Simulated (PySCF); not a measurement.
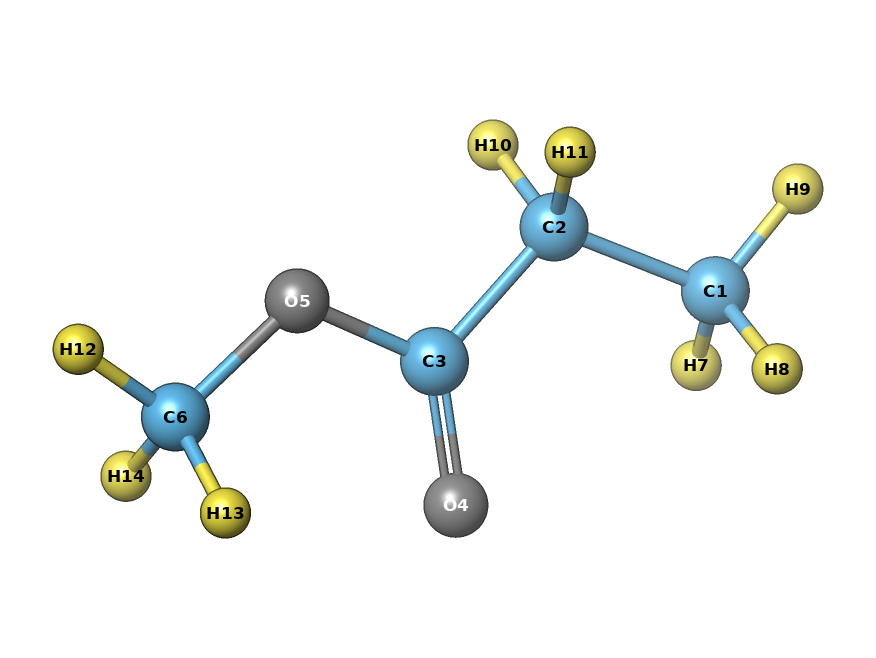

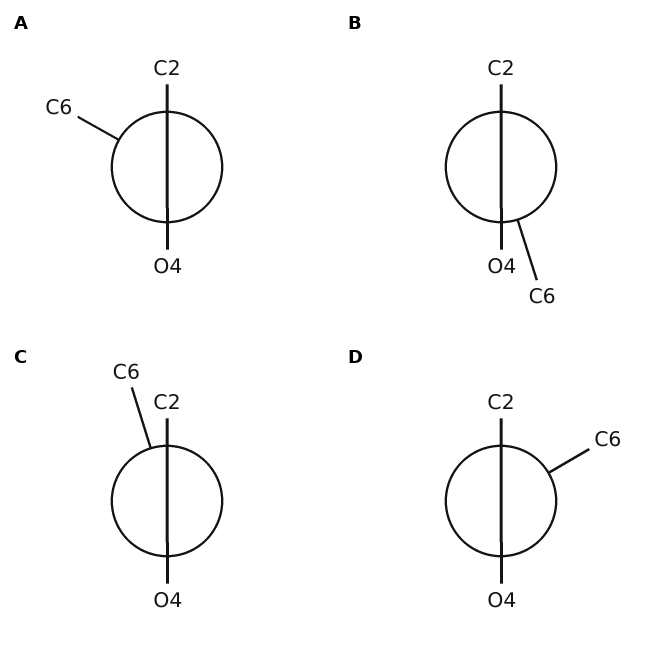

Atoms fade into the background with distance from the viewer. Bonds that would overlap in a projection are set slightly apart. The computed structure is the end point of a PBE0-D3(BJ)/def2-SVP optimisation. No frequency run is at hand to confirm it as a minimum.

**Which Newman projection shows the view along C3–O5, with C3 in front?**

B. The torsion angle O4–C3–O5–C6 is 0°, synperiplanar (eclipsed).

The PBE0-D3(BJ)/def2-SVP geometry optimisation behind this (14 atoms in its input) took 51 s on one thread (processor not recorded).
